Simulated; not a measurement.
# S2F2 (Difluorodisulfane): HSE06/6-311+G(d,p)

Aim: the energy change on altering one bond length of S2F2 (Difluorodisulfane) at HSE06/6-311+G**, from 2 runs. 

Program for the calculation: unnamed code.

35 further runs of the same task are left out: 35 set aside as unsound or not needed.

### 1 The structure to begin with

The species is S2F2 (4 atoms), meant as a singlet with charge 0. SMILES: `FSSF`. Geometry: relaxed at PBE0-D4/def2-TZVP.

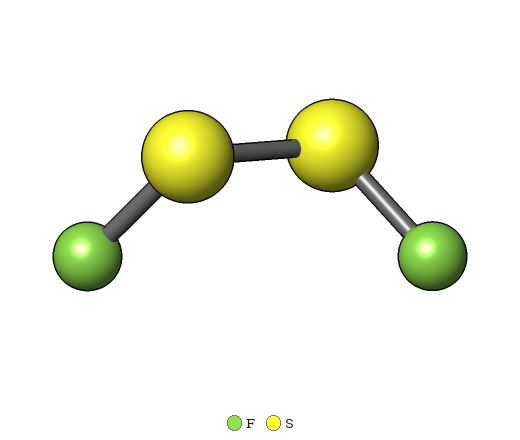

Viewed from a chosen angle; fluorine green, sulfur yellow.

### 2 A single-point energy at HSE06/6-311+G(d,p)

input.yaml reads:

```yaml
crystal:
  periodic: [false, false, false]
  atoms:
    - {symbol: F, position_ang: [-1.783750, -0.199930, -0.621590]}
    - {symbol: S, position_ang: [-0.467670, 0.764150, -0.632370]}
    - {symbol: S, position_ang: [1.044990, -0.276390, -0.184720]}
    - {symbol: F, position_ang: [1.206410, -0.287820, 1.438680]}
basis:
  gaussian: {orbitals: 6-311+G_st__st_-spherical.json}
hamiltonian: {xc: hse06}
accuracy: high
output: {orbitals: {seedname: orbitals}}
```

The basis set 6-311+G** is read from a file made from the Basis Set Exchange's data (not shown).

On the command line:

```console
dft run input.yaml --threads 1 --pin off --max-ram 3480MiB --events-out events.jsonl --progress --plain --runs-dir runs
```

Log:

```text
Warning: RAYON_NUM_THREADS=1 ignored (pool sized by the plan → 1); use --threads N
Functional definition: HSE06
  name "HSE06"
  parameter a = 0.25
  parameter omega = 0.11/bohr
  exchange = pbe_x - a*pbe_x_sr(omega) + a*exact_x_sr(omega)
  correlation = pbe_c
1776 factors; integrals over basis functions are off by at most 3.8e-9 eV
113 factors; integrals over basis functions are off by at most 1.4e-9 eV
mean field evaluation 1: about -27089.3492 eV, gradient 4.0e1 eV
mean field evaluation 2: about -27081.7318 eV, gradient 8.1e1 eV
mean field evaluation 4: about -27091.6004 eV, gradient 1.4e0 eV
mean field evaluation 8: about -27091.8317 eV, gradient 1.2e-1 eV
mean field evaluation 16: about -27091.8317 eV, gradient 1.5e-5 eV
mean field -27091.83172846 eV, -995.6064525179 hartree, gradient 1.1e-8 eV, S^2 0.000000; 0 other end points of the search recorded, 0 dependent functions left out
reference -27091.83173362 eV, -995.6064527074 hartree; 25, 25 occupied and 79, 79 virtual orbitals, 1776 factors
Total energy: -27091.83173362 eV, -995.6064527074 hartree
```

Run time: 7.2 s. Hardware: 1 thread of Arm Neoverse V1, shared host; peak memory 0.32 GiB.

### 3 The distorted shape

run.yaml reads:

```yaml
crystal:
  periodic: [false, false, false]
  atoms:
    - {symbol: F, position_ang: [-1.912886, -0.190786, -1.920308]}
    - {symbol: S, position_ang: [-0.596806, 0.773294, -1.931088]}
    - {symbol: S, position_ang: [0.915854, -0.267246, -1.483438]}
    - {symbol: F, position_ang: [1.206410, -0.287820, 1.438680]}
basis:
  gaussian:
    orbitals: 6-311+G_st__st_-spherical.json
hamiltonian:
  xc: hse06
accuracy: high
output: {orbitals: {seedname: orbitals}}
```

The basis set 6-311+G** is read from a file made from the Basis Set Exchange's data (not shown).

On the command line:

```console
dft run run.yaml --threads 1 --pin off --max-ram 3480MiB --events-out events.jsonl --progress --plain --runs-dir runs
```

Log:

```text
Warning: RAYON_NUM_THREADS=1 ignored (pool sized by the plan → 1); use --threads N
Functional definition: HSE06
  name "HSE06"
  parameter a = 0.25
  parameter omega = 0.11/bohr
  exchange = pbe_x - a*pbe_x_sr(omega) + a*exact_x_sr(omega)
  correlation = pbe_c
1730 factors; integrals over basis functions are off by at most 2.5e-8 eV
118 factors; integrals over basis functions are off by at most 1.9e-9 eV
mean field evaluation 1: about -27080.1921 eV, gradient 6.2e1 eV
mean field evaluation 2: about -26728.3325 eV, gradient 1.9e2 eV
mean field evaluation 4: about -27083.9016 eV, gradient 3.9e1 eV
mean field evaluation 8: about -27084.6392 eV, gradient 4.1e1 eV
mean field evaluation 16: about -27088.9961 eV, gradient 1.2e-3 eV
mean field -27088.99614170 eV, -995.5022466263 hartree, gradient 3.2e-8 eV, S^2 0.000000; 0 other end points of the search recorded, 0 dependent functions left out
reference -27088.99614689 eV, -995.5022468171 hartree; 25, 25 occupied and 79, 79 virtual orbitals, 1730 factors
Total energy: -27088.99614689 eV, -995.5022468171 hartree
```

Run time: 8.7 s. Hardware: 1 thread of Arm Neoverse V1, shared host; peak memory 0.31 GiB.

### 4 Results

Level: HSE06/6-311+G**.

```
                                                         quantity          value
                                        first shape: total energy  -995.60645 Eh
                                         first shape: HOMO energy       -8.30 eV
                                         first shape: LUMO energy       -2.30 eV
                                       first shape: HOMO–LUMO gap        6.01 eV
                                    distorted shape: total energy  -995.50225 Eh
                                     distorted shape: HOMO energy       -8.13 eV
                                     distorted shape: LUMO energy       -6.61 eV
                                   distorted shape: HOMO–LUMO gap        1.52 eV
energy change with the S3–F4 bond stretched from 1.631 to 2.937 Å       2.836 eV
```

What this shows: One bond (distorted shape) is far stretched, which a spin-restricted single reference describes badly; a broken-symmetry solution may lie lower. With the S3–F4 bond stretched from 1.631 to 2.937 Å the energy rises by 2.84 eV (65 kcal/mol). The first shape isn't relaxed at this level, so the change isn't measured from a minimum. A restricted reference can't describe the breaking bond well at this length.
